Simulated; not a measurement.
**AlPd2: one candidate of a structure search**

Where does this trial cell of AlPd2 go when cell and atoms are let free?

Method: DFT PBE, scalar-relativistic, plane waves, PAW.

### Step 1. The system as given

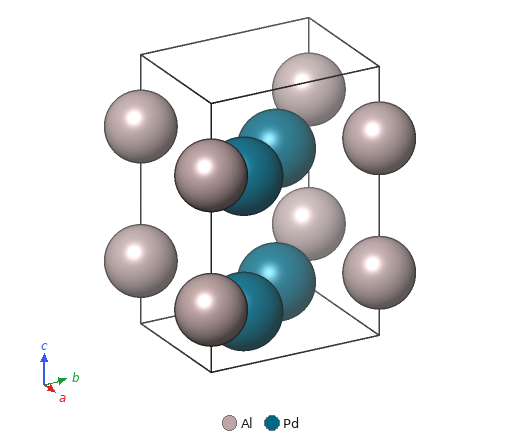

The starting structure, seen slightly off an axis (aluminium light grey, palladium blue). Atoms on the faces are drawn again on the opposite ones.

As a file:

```xyz
6
Lattice="4.7213 0.0000 0.0000 -2.3606 4.0888 0.0000 0.0000 0.0000 5.2991" Properties=species:S:1:pos:R:3 pbc="T T T"
Al    0.0000    0.0000    1.2337
Al    0.0000    0.0000    3.8833
Pd    0.0000    2.7258    3.2856
Pd    2.3606    1.3629    0.6361
Pd    0.0000    2.7258    0.6533
Pd    2.3606    1.3629    3.3028
```

A structure generator made this guess: random cell by space group and Wyckoff sites (P6_3mc, No. 186). The dimensions are guesses.

### Step 2. A first look at the guess

The input, input.yaml:

```yaml
crystal:
  lattice:
    - [4.72128998, 0.0, 0.0]
    - [-2.36064499, 4.08875706, 0.0]
    - [0.0, 0.0, 5.29909947]
  atoms:
    - { symbol: Al, position: [0.0, 0.0, 0.23281789] }
    - { symbol: Al, position: [0.0, 0.0, 0.73281789] }
    - { symbol: Pd, position: [0.33333333, 0.66666667, 0.6200307] }
    - { symbol: Pd, position: [0.66666667, 0.33333333, 0.1200307] }
    - { symbol: Pd, position: [0.33333333, 0.66666667, 0.12328268] }
    - { symbol: Pd, position: [0.66666667, 0.33333333, 0.62328268] }
basis:
  ecutwfc: 420
kpoints:
  mp_grid: { grid: [6, 6, 4] }
hamiltonian:
  xc: pbe
scf:
  occupations: { method: gaussian, width: 0.1 }
  lower_state_search: "off"
output:
  forces: true
  stress: true
  eigenvalues: true
```

Run with:

```
> dft run input.yaml --threads 1 --pin off --max-ram 2560MiB --backend cpu --events-out ev --progress --plain --runs-dir out
```

Log (excerpt; [...] marks lines left out):

```text
Warning: RAYON_NUM_THREADS=1 ignored (pool sized by the plan → 1); use --threads N
[...]
Pseudopotentials: kind: paw
Pseudopotential: Al, paw, valence charge 3, recommended cutoff 420 eV (normal), Al.paw
Pseudopotential: Pd, paw, valence charge 18, recommended cutoff 420 eV (normal), Pd.paw
Functional definition: PBE
[...]
Crystal: 6 atoms, lattice volume = 102.295 Å³
Basis set: ecut = 420 eV, 2003 PW (Γ), exchange–correlation on 64×64×72 points (8 copies of the dense FFT grid, shifted against one another)
Bands: 47, of which v1, the nominal top of the filled ones, is band 39 counted from 1 (38 counted from 0)
Symmetry: 12 space group operations
Space group: P63mc (ITA 186), of the structure as read, at distance tolerance 4.7e-5 Å
[...]
SCF converged after 6 iterations
Free energy (F): -28967.685683 eV
[...]
E sigma→0 (E₀):  -28967.678841 eV
Entropy (-TS):   -0.013683 eV (-2.281 meV/atom)
Fermi energy:    13.588572 eV
[...]
--- Forces (eV/Å), atoms counted from 1 ---
  atom   1  Al     0.00000000     0.00000000     0.33372362
  atom   2  Al    -0.00000000    -0.00000000     0.33372362
  atom   3  Pd     0.00000000    -0.00000000    -0.04464303
  atom   4  Pd    -0.00000000     0.00000000    -0.04464303
  atom   5  Pd     0.00000000     0.00000000    -0.28908954
  atom   6  Pd    -0.00000000    -0.00000000    -0.28908954
[...]
--- Stress (GPa, compression-positive) ---
      -12.553258      -0.000000       0.000000
        0.000000     -12.553258       0.000000
        0.000000       0.000000       7.215957
  P = ⅓ Tr σ = -5.9635 GPa (-59.635 kbar)
--- Band table (eV; the first three rows and the last of 21) ---
[...]
```

Run time: 7.1 s. Hardware: 1 thread of Arm Neoverse V2, shared host; peak memory 0.33 GiB.

The probe gives pressure -6.0 GPa, largest force 0.33 eV/Å, gap on this mesh none (metal). A guess like this is first relaxed loosely on the coarse mesh.

### Step 3. A loose first relaxation

Changes to input.yaml since step 2:

```diff
@@ -25 +25,6 @@
   eigenvalues: true
+relax:
+  adjacent_minimum: "off"
+  f_tol: 0.04
+  max_steps: 70
+  cell: { stress_tol: 0.4 }
```

Run with:

```
> dft run input.yaml --threads 1 --pin off --max-ram 2560MiB --backend cpu --events-out ev --progress --plain --runs-dir out
```

Log:

```text
Warning: RAYON_NUM_THREADS=1 ignored (pool sized by the plan → 1); use --threads N
Engine: dft, aarch64-unknown-linux-gnu
[... 4 set-up lines as earlier in the session ...]
  parameter kappa = 0.804
  parameter beta = 0.06672455060314922
  exchange = pbe_x(kappa = kappa, mu = beta*pi^2/3)
  correlation = pbe_c(beta = beta)
Crystal: 6 atoms, lattice volume = 102.295 Å³
Basis set: ecut = 420 eV, 2003 PW (Γ), exchange–correlation on 64×64×72 points (8 copies of the dense FFT grid, shifted against one another)
Bands: 47, of which v1, the nominal top of the filled ones, is band 39 counted from 1 (38 counted from 0)
[... 2 set-up lines as earlier in the session ...]
k-points: 21 of 144 (time reversal used)
Non-local potential: Al, projectors of the file, l = 0: 2, l = 1: 2, l = 2: 1
Non-local potential: Pd, projectors of the file, l = 0: 2, l = 1: 2, l = 2: 2, l = 3: 1
PAW form: soft (Blöchl's): semilocal exchange-correlation on the pseudo side does not see the compensation charge
PAW one-centre angular grid: Al, 110 points (default); XC on 64 Gauss nodes
PAW one-centre angular grid: Pd, 590 points (default); XC on 64 Gauss nodes
Initial density: superposition of atomic densities (neutral atoms: chi_scale 0, normalization atom), corrected by the library's trained network
Initial wavefunctions: pseudopotential atomic-orbital guess
Functional: x = pbe(κ = 0.804, μ = 0.2195149727645171), c = pbe(β = 0.06672455060314922)
SCF iter   1: F=—  HF=-28967.688780 eV  |F-HF|=—  |Δ(HF+E_count)|=         —  Δρ=4.08e-3  dr2=2.39e-2  ethr=1.77e-3  ⟨swp⟩=5.8  Hψ=3702  notcnv=0  defer=3
preconditioner: auto → Kerker (q_TF=auto, 2.608 Å⁻¹)  [metal: Δε(μ)=0.109 eV  Ē_g=6.312 eV  σ=0.100 eV  W_gap=0.49  n_scr=22 (ndim 8)  ℏωp=24.9 eV  f_vac=0.000  D(μ)=2.72/eV (n_scr^D=20)]
SCF iter   2: F=—  HF=-28967.686546 eV  |F-HF|=—  |Δ(HF+E_count)|=   2.23e-3  Δρ=1.88e-3  dr2=5.68e-3  ethr=3.06e-5  ⟨swp⟩=1.1  Hψ=1163  notcnv=0  defer=3
preconditioner: auto → Resta (q_TF=auto, 2.608 Å⁻¹)  ε∞=16.6  [insulator: Δε(μ)=0.117 eV  Ē_g=6.298 eV  σ=0.100 eV  W_gap=0.53  n_scr=22 (ndim 8)  ℏωp=24.9 eV  f_vac=0.000  D(μ)=2.70/eV (n_scr^D=20)  ε∞_Penn≈16.6]
SCF iter   3: F=—  HF=-28967.685850 eV  |F-HF|=—  |Δ(HF+E_count)|=   6.95e-4  Δρ=5.22e-4  dr2=6.17e-4  ethr=7.28e-6  ⟨swp⟩=1.6  Hψ=1004  notcnv=0  defer=3
SCF iter   4: F=—  HF=-28967.685726 eV  |F-HF|=—  |Δ(HF+E_count)|=   1.24e-4  Δρ=1.06e-4  dr2=1.18e-5  ethr=7.91e-7  ⟨swp⟩=2.1  Hψ=1315  notcnv=0  defer=3
SCF iter   5: F=—  HF=-28967.685683 eV  |F-HF|=—  |Δ(HF+E_count)|=   4.33e-5  Δρ=2.18e-5  dr2=4.09e-7  ethr=1.52e-8  ⟨swp⟩=2.0  Hψ=1389  notcnv=0  defer=3
SCF iter   6: F=-28967.685683 eV  HF=-28967.685683 eV  |F-HF|=1.78e-8  |Δ(HF+E_count)|=   1.02e-7  Δρ=4.76e-6  dr2=2.41e-8  ethr=1.28e-10  ⟨swp⟩=8.0  Hψ=3827  notcnv=0
SCF 1 converged in 6 iterations: F = -28967.685683 eV  dr2 = 2.41e-8
relax step   1: F+E_penalty+E_count = -28967.68568266 eV  Δ(F+E_penalty+E_count) = +0.000e0 eV  max|allowed force component| = 3.337e-1 eV/Å  Δτ_max = 0.0000 Å  P = -5.964 GPa  Ω = 102.295 Å³  (6 SCF iters, dr2 threshold 1.00e-7 eV, accepted)
Crystal: 6 atoms, lattice volume = 94.594 Å³
Basis set: ecut = 420 eV, 1861 PW (Γ), exchange–correlation on 64×64×72 points (8 copies of the dense FFT grid, shifted against one another)
Initial density: handed on by an earlier stage of this run
Initial wavefunctions: those handed on with the density
iter 1 solved again at ethr=4.50e-4 eV; its pass at ethr=3.10e-3 eV (dr2=3.51e-1 eV) is discarded
SCF iter   1: F=—  HF=-28968.431344 eV  |F-HF|=—  |Δ(HF+E_count)|=         —  Δρ=1.85e-2  dr2=3.52e-1  ethr=4.50e-4  ⟨swp⟩=1.1  Hψ=4860  notcnv=0
preconditioner: auto → Resta (q_TF=auto, 2.642 Å⁻¹)  ε∞=15.7  [insulator: Δε(μ)=0.108 eV  Ē_g=6.760 eV  σ=0.100 eV  W_gap=0.54  n_scr=22 (ndim 8)  ℏωp=25.9 eV  f_vac=0.000  D(μ)=1.95/eV (n_scr^D=8)  ε∞_Penn≈15.7]
SCF iter   2: F=—  HF=-28968.372836 eV  |F-HF|=—  |Δ(HF+E_count)|=   5.85e-2  Δρ=9.61e-3  dr2=9.18e-2  ethr=4.50e-4  ⟨swp⟩=1.3  Hψ=1000  notcnv=0
preconditioner: auto → Kerker (q_TF=auto, 2.642 Å⁻¹)  [metal: Δε(μ)=0.077 eV  Ē_g=6.802 eV  σ=0.100 eV  W_gap=0.40  n_scr=22 (ndim 8)  ℏωp=25.9 eV  f_vac=0.000  D(μ)=1.74/eV (n_scr^D=8)]
SCF iter   3: F=—  HF=-28968.352460 eV  |F-HF|=—  |Δ(HF+E_count)|=   2.04e-2  Δρ=1.60e-3  dr2=3.07e-3  ethr=1.18e-4  ⟨swp⟩=2.1  Hψ=1376  notcnv=0
SCF iter   4: F=—  HF=-28968.352030 eV  |F-HF|=—  |Δ(HF+E_count)|=   4.31e-4  Δρ=4.18e-4  dr2=1.54e-4  ethr=3.94e-6  ⟨swp⟩=1.9  Hψ=1355  notcnv=0
SCF iter   5: F=—  HF=-28968.351930 eV  |F-HF|=—  |Δ(HF+E_count)|=   9.95e-5  Δρ=1.13e-4  dr2=1.14e-5  ethr=1.97e-7  ⟨swp⟩=2.3  Hψ=1462  notcnv=0
SCF iter   6: F=—  HF=-28968.351928 eV  |F-HF|=—  |Δ(HF+E_count)|=   2.44e-6  Δρ=3.21e-5  dr2=6.13e-7  ethr=1.46e-8  ⟨swp⟩=2.1  Hψ=1413  notcnv=0
SCF iter   7: F=-28968.351928 eV  HF=-28968.351928 eV  |F-HF|=2.91e-8  |Δ(HF+E_count)|=   1.04e-7  Δρ=8.12e-6  dr2=6.58e-8  ethr=7.69e-10  ⟨swp⟩=6.0  Hψ=3396  notcnv=0
SCF 2 converged in 7 iterations: F = -28968.351928 eV  dr2 = 6.58e-8
relax step   2: F+E_penalty+E_count = -28968.35192773 eV  Δ(F+E_penalty+E_count) = -6.662e-1 eV  max|allowed force component| = 6.275e-1 eV/Å  Δτ_max = 0.1188 Å  P = +1.934 GPa  Ω = 94.594 Å³  energy of the carried Pulay correction = +2.756e-3 eV  (7 SCF iters, dr2 threshold 6.00e-7 eV, accepted)
Crystal: 6 atoms, lattice volume = 93.035 Å³
Basis set: ecut = 420 eV, 1825 PW (Γ), exchange–correlation on 64×64×72 points (8 copies of the dense FFT grid, shifted against one another)
iter 1 solved again at ethr=2.22e-4 eV; its pass at ethr=3.10e-3 eV (dr2=1.73e-1 eV) is discarded
SCF iter   1: F=—  HF=-28968.702973 eV  |F-HF|=—  |Δ(HF+E_count)|=         —  Δρ=1.84e-2  dr2=1.74e-1  ethr=2.22e-4  ⟨swp⟩=1.2  Hψ=4672  notcnv=0
preconditioner: auto → Kerker (q_TF=auto, 2.649 Å⁻¹)  [metal: Δε(μ)=0.105 eV  Ē_g=6.975 eV  σ=0.100 eV  W_gap=0.45  n_scr=22 (ndim 8)  ℏωp=26.1 eV  f_vac=0.000  D(μ)=1.59/eV (n_scr^D=8)]
SCF iter   2: F=—  HF=-28968.673393 eV  |F-HF|=—  |Δ(HF+E_count)|=   2.96e-2  Δρ=1.04e-2  dr2=5.98e-2  ethr=2.22e-4  ⟨swp⟩=1.0  Hψ=987  notcnv=0
SCF iter   3: F=—  HF=-28968.658978 eV  |F-HF|=—  |Δ(HF+E_count)|=   1.44e-2  Δρ=1.11e-3  dr2=5.71e-4  ethr=7.66e-5  ⟨swp⟩=2.3  Hψ=1459  notcnv=0
SCF iter   4: F=—  HF=-28968.659170 eV  |F-HF|=—  |Δ(HF+E_count)|=   1.92e-4  Δρ=3.02e-4  dr2=6.81e-5  ethr=7.32e-7  ⟨swp⟩=2.5  Hψ=1811  notcnv=0
SCF iter   5: F=—  HF=-28968.659165 eV  |F-HF|=—  |Δ(HF+E_count)|=   4.57e-6  Δρ=1.06e-4  dr2=8.40e-6  ethr=8.73e-8  ⟨swp⟩=2.1  Hψ=1732  notcnv=0
SCF iter   6: F=—  HF=-28968.659164 eV  |F-HF|=—  |Δ(HF+E_count)|=   1.25e-6  Δρ=3.74e-5  dr2=9.93e-7  ethr=1.08e-8  ⟨swp⟩=2.0  Hψ=1454  notcnv=0
SCF iter   7: F=-28968.659164 eV  HF=-28968.659164 eV  |F-HF|=1.58e-8  |Δ(HF+E_count)|=   1.44e-7  Δρ=6.81e-6  dr2=4.05e-8  ethr=7.69e-10  ⟨swp⟩=5.2  Hψ=3319  notcnv=0
SCF 3 converged in 7 iterations: F = -28968.659164 eV  dr2 = 4.05e-8
relax step   3: F+E_penalty+E_count = -28968.65916409 eV  Δ(F+E_penalty+E_count) = -3.072e-1 eV  max|allowed force component| = 4.056e-1 eV/Å  Δτ_max = 0.1951 Å  P = +1.904 GPa  Ω = 93.035 Å³  energy of the carried Pulay correction = +3.340e-3 eV  (7 SCF iters, dr2 threshold 6.00e-7 eV, accepted)
[... 10 lines left out ...]
relax step   4: F+E_penalty+E_count = -28968.76945425 eV  Δ(F+E_penalty+E_count) = -1.103e-1 eV  max|allowed force component| = 4.868e-2 eV/Å  Δτ_max = 0.1964 Å  P = +1.609 GPa  Ω = 92.474 Å³  energy of the carried Pulay correction = +3.553e-3 eV  (6 SCF iters, dr2 threshold 6.00e-7 eV, accepted)
[... 12 lines left out ...]
relax step   5: F+E_penalty+E_count = -28968.77875531 eV  Δ(F+E_penalty+E_count) = -9.301e-3 eV  max|allowed force component| = 4.321e-3 eV/Å  Δτ_max = 0.0192 Å  P = -0.484 GPa  Ω = 93.652 Å³  energy of the carried Pulay correction = +3.108e-3 eV  (6 SCF iters, dr2 threshold 6.00e-7 eV, accepted)
[... 12 lines left out ...]
relax step   6: F+E_penalty+E_count = -28968.77940088 eV  Δ(F+E_penalty+E_count) = -6.456e-4 eV  max|allowed force component| = 9.978e-4 eV/Å  Δτ_max = 0.0006 Å  P = -0.003 GPa  Ω = 93.355 Å³  energy of the carried Pulay correction = +3.220e-3 eV  (6 SCF iters, dr2 threshold 6.00e-7 eV, accepted)
Basis set: ecut = 420 eV, 1849 PW (Γ), exchange–correlation on 60×60×80 points (8 copies of the dense FFT grid, shifted against one another)
Initial wavefunctions: pseudopotential atomic-orbital guess (no wavefunctions were taken with the density)
iter 1 solved again at ethr=2.65e-8 eV; its pass at ethr=3.10e-3 eV (dr2=2.07e-5 eV) is discarded
SCF iter   1: F=—  HF=-28968.775213 eV  |F-HF|=—  |Δ(HF+E_count)|=         —  Δρ=3.42e-4  dr2=1.53e-5  ethr=2.65e-8  ⟨swp⟩=3.0  Hψ=6004  notcnv=0
preconditioner: auto → Kerker (q_TF=auto, 2.648 Å⁻¹)  [metal: Δε(μ)=0.098 eV  Ē_g=6.957 eV  σ=0.100 eV  W_gap=0.48  n_scr=22 (ndim 8)  ℏωp=26.1 eV  f_vac=0.000  D(μ)=1.59/eV (n_scr^D=8)]
SCF iter   2: F=—  HF=-28968.775209 eV  |F-HF|=—  |Δ(HF+E_count)|=   4.24e-6  Δρ=1.72e-4  dr2=3.82e-6  ethr=1.97e-8  ⟨swp⟩=2.9  Hψ=1897  notcnv=0
SCF iter   3: F=—  HF=-28968.775227 eV  |F-HF|=—  |Δ(HF+E_count)|=   1.85e-5  Δρ=2.59e-5  dr2=1.19e-7  ethr=4.90e-9  ⟨swp⟩=2.6  Hψ=1800  notcnv=0
iter 4 did not close the SCF: its close was put off for the readings that it lacked (scf_convergence_deferred on its scf_iter line)
SCF iter   4: F=-28968.775228 eV  HF=-28968.775228 eV  |F-HF|=1.51e-9  |Δ(HF+E_count)|=   3.37e-7  Δρ=3.00e-6  dr2=3.51e-9  ethr=1.53e-10  ⟨swp⟩=2.0  Hψ=1396  notcnv=0
iter 5 did not close the SCF: its close was put off for the readings that it lacked (scf_convergence_deferred on its scf_iter line)
SCF iter   5: F=-28968.775228 eV  HF=-28968.775228 eV  |F-HF|=1.09e-10  |Δ(HF+E_count)|=   2.51e-9  Δρ=5.25e-7  dr2=2.90e-10  ethr=4.50e-12  ⟨swp⟩=2.7  Hψ=1743  notcnv=0
SCF iter   6: F=-28968.775228 eV  HF=-28968.775228 eV  |F-HF|=2.18e-11  |Δ(HF+E_count)|=  5.09e-11  Δρ=1.30e-7  dr2=2.62e-11  ethr=1.00e-12  ⟨swp⟩=2.0  Hψ=2534  notcnv=0
SCF 7 converged in 6 iterations: F = -28968.775228 eV  dr2 = 2.62e-11
relax step   7: F+E_penalty+E_count = -28968.77522754 eV  Δ(F+E_penalty+E_count) = +4.173e-3 eV  max|allowed force component| = 9.941e-4 eV/Å  Δτ_max = 0.0000 Å  P = +0.016 GPa  Ω = 93.355 Å³  stress off target by 1.57e-2 GPa  SCF on the basis re-selected at this cell (its energy is not comparable with the rows above)  (6 SCF iters)
basis re-selected at this cell: Δ(F+E_penalty+E_count) = +4.173e-3 eV, ΔP = +0.019 GPa vs the last step (what re-selecting the basis moved, of the pressure what is left beyond the Pulay correction that the steps carried, after the strain that the cell walked since its last selection, with what the two solves' SCF thresholds leave and, on support functions, any second-order correction that the steps lacked; it is no measure of the basis error at this ecutwfc). The dense FFT grid was sized anew with the basis: this SCF ran on 30×30×40 points, the steps before it on 32×32×36, so part of this shift can come from that change (see relax.cell in the input reference). This SCF's stress stands 1.57e-2 GPa from its target on what of the cell is left free (relax.cell.stress_tol is 4.00e-1 GPa) and its largest allowed force component is 9.94e-4 eV/Å (relax.f_tol is 4.00e-2 eV/Å): within both
SCF converged after 6 iterations
Free energy (F): -28968.775228 eV
Harris-Foulkes:  -28968.775228 eV  (|F-HF|=2.18e-11)
Internal energy: -28968.767282 eV  (E = F + TS)
E sigma→0 (E₀):  -28968.771255 eV
Entropy (-TS):   -0.007945 eV (-1.324 meV/atom)
Fermi energy:    15.549749 eV
--- Per-component energies (eV) ---
  E_band       = -811.678914
  E_kinetic    = 2105.515583
  E_local      = -9872.669070  (includes V_loc(G=0)·N_el)
  E_nonlocal   = 887.600867
  E_hartree    = 4151.062727
  E_xc         = -755.608690
  E_vxc        = -906.498251  (∫ρ·V_xc dr)
  E_paw        = -15936.911743  (= ΣΔE_a)
  E_vpaw       = -1327.754625  (= ΣTr[D̂ρ^β])
  E_aug_tail   = 0.000725  (compensation charges beyond the density's cutoff)
  E_ewald      = -9547.757682
  E_smearing   = -0.007945  (= −TS)
  E_closure    = -0.000000  (closes the sum)
  Σ components = -28968.775228   (vs F -28968.775228, Δ=0.00e0)
--- Forces (eV/Å), atoms counted from 1 ---
  atom   1  Al     0.00000000     0.00000000    -0.00004608
  atom   2  Al     0.00000000    -0.00000000    -0.00004608
  atom   3  Pd     0.00000000    -0.00000000    -0.00094804
  atom   4  Pd     0.00000000     0.00000000    -0.00094804
  atom   5  Pd     0.00000000    -0.00000000     0.00099405
  atom   6  Pd     0.00000000     0.00000000     0.00099405
  max |Σ_I F_I| component: 1.30e-7 eV/Å
--- Stress (GPa, compression-positive) ---
        0.015653       0.000000       0.000000
        0.000000       0.015653       0.000000
        0.000000       0.000000       0.015658
  P = ⅓ Tr σ = 0.0157 GPa (0.157 kbar)
--- Band table (eV; the first three rows and the last of 21) ---
  k-point 0: bands = ["-68.8362", "-68.8163", "-68.7655", "-68.7464", "-34.7426", "-34.7426", "-34.7180", "-34.7180", "-34.6238", "-34.5471", "-34.4341", "-34.4341", "-34.4145", "-34.4145", "-34.3876", "-34.3255", "6.4190", "9.8639", "10.7876", "11.0496", "11.0496", "11.2489", "11.2489", "11.8507", "11.9798", "12.2649", "12.2649", "12.5077", "12.5077", "12.6658", "12.6658", "12.7121", "12.7121", "13.4242", "13.4242", "14.5437", "14.5437", "15.7566", "16.0381", "17.5221", "18.9752", "18.9752", "19.5378", "19.5378", "21.4389", "21.4389", "22.6559"]
  k-point 1: bands = ["-68.8333", "-68.8192", "-68.7627", "-68.7492", "-34.7390", "-34.7390", "-34.7216", "-34.7216", "-34.5896", "-34.5149", "-34.4312", "-34.4312", "-34.4226", "-34.4174", "-34.4174", "-34.3583", "6.7404", "8.9483", "11.0677", "11.2700", "11.2700", "11.3632", "11.3632", "12.1013", "12.1013", "12.1110", "12.2166", "12.2166", "12.4229", "12.6949", "12.6949", "13.0654", "13.0654", "13.1283", "13.1283", "14.2980", "14.2980", "15.0493", "16.7723", "17.7449", "19.6881", "19.6881", "19.7400", "19.7400", "20.4671", "20.9564", "20.9564"]
  k-point 2: bands = ["-68.8263", "-68.8263", "-68.7560", "-68.7560", "-34.7303", "-34.7303", "-34.7303", "-34.7303", "-34.5064", "-34.5064", "-34.4369", "-34.4369", "-34.4243", "-34.4243", "-34.4243", "-34.4243", "7.6484", "7.6484", "11.6743", "11.6743", "11.6743", "11.6743", "11.7221", "11.7221", "11.8248", "11.8248", "11.8248", "11.8248", "12.7091", "12.7091", "12.7091", "12.7091", "13.6128", "13.6128", "13.7347", "13.7347", "13.7347", "13.7347", "18.1804", "18.1804", "19.8075", "19.8075", "20.2571", "20.2571", "20.2571", "20.2571", "21.3487"]
  k-point 20: bands = ["-68.7912", "-68.7912", "-68.7912", "-68.7912", "-34.7654", "-34.7654", "-34.5782", "-34.5782", "-34.5782", "-34.5782", "-34.4717", "-34.4717", "-34.4715", "-34.4715", "-34.3886", "-34.3886", "8.8012", "8.8012", "11.1631", "11.1631", "11.1951", "11.1951", "11.1951", "11.1951", "12.0220", "12.0220", "12.0222", "12.0222", "13.2894", "13.2894", "13.2901", "13.2901", "13.4435", "13.4435", "14.2002", "14.2002", "14.4234", "14.4234", "14.4240", "14.4240", "15.1661", "15.1661", "20.6651", "20.6651", "23.7043", "23.7044", "23.7047"]
--- Relaxed structure (6 steps of the walk, 6 accepted, 1 SCFs on fresh bases) ---
  F+E_penalty+E_count = -28968.77522754 eV   max|allowed force component| = 9.941e-4 eV/Å   (the final SCF, on the basis selected at the relaxed cell)
  cell:  # Å, volume = 93.3550 Å³
    - [4.437603725443267, 0.0, -5.184639232666489e-34]
    - [-2.2188018627216337, 3.843077558162335, 6.54527296055862e-33]
    - [-5.819155173852553e-34, 8.146817243393577e-33, 5.474067125942744]
  atoms:
    - { symbol: Al, position: [1.9195501475870312e-34, 5.757041422498585e-35, 0.3253809231743199] }
    - { symbol: Al, position: [1.0000344772130125e-34, 3.0878676720674283e-34, 0.8253809231743199] }
    - { symbol: Pd, position: [0.3333333333333333, 0.6666666666666666, 0.5753953298273117] }
    - { symbol: Pd, position: [0.6666666666666666, 0.3333333333333333, 0.07539532982731173] }
    - { symbol: Pd, position: [0.3333333333333333, 0.6666666666666666, 0.07535501699836841] }
    - { symbol: Pd, position: [0.6666666666666666, 0.3333333333333333, 0.5753550169983684] }
```

Run time: 66 s. Hardware: 1 thread of Arm Neoverse V2, shared host; peak memory 0.35 GiB.

Step by step:

```
step  energy from step 1 (eV/cell)  largest force component (eV/Å)  pressure (GPa)  volume (Å³)
   1                        0.0000                          0.3337           -5.96       102.29
   2                       -0.6662                          0.6275            1.93        94.59
   3                       -0.9735                          0.4056            1.90        93.04
   4                       -1.0838                          0.0487            1.61        92.47
   5                       -1.0931                          0.0043           -0.48        93.65
   6                       -1.0937                          0.0010            0.00        93.36
   7                       -1.0895                          0.0010            0.02        93.36
```

Step 1 is the start. Step 7 repeats the geometry before it on a plane-wave basis chosen anew for that cell, so its energy need not be comparable with the rows above.

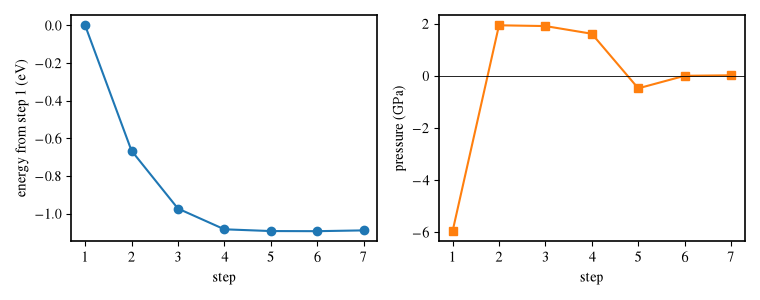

Energy and pressure along the relaxation.

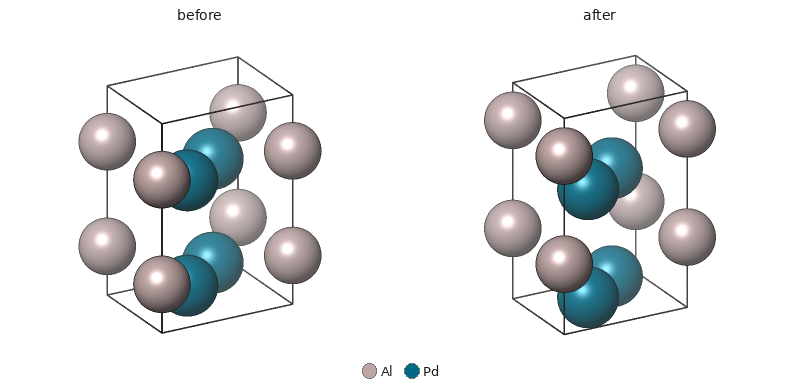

The structure before (left) and after (right) the relaxation, drawn at the same scale.

|  | before | after | change |
| --- | --- | --- | --- |
| a (Å) | 4.721 | 4.438 | -6.0 % |
| b (Å) | 4.721 | 4.438 | -6.0 % |
| c (Å) | 5.299 | 5.474 | +3.3 % |
| volume (Å³/atom) | 17.05 | 15.56 | -8.7 % |
| shortest distance (Å) | 2.632 | 2.562 | -2.7 % |
| space group (0.01 Å) | P6_3mc | P6/mmm | changed |

[end of part 1 of 2]
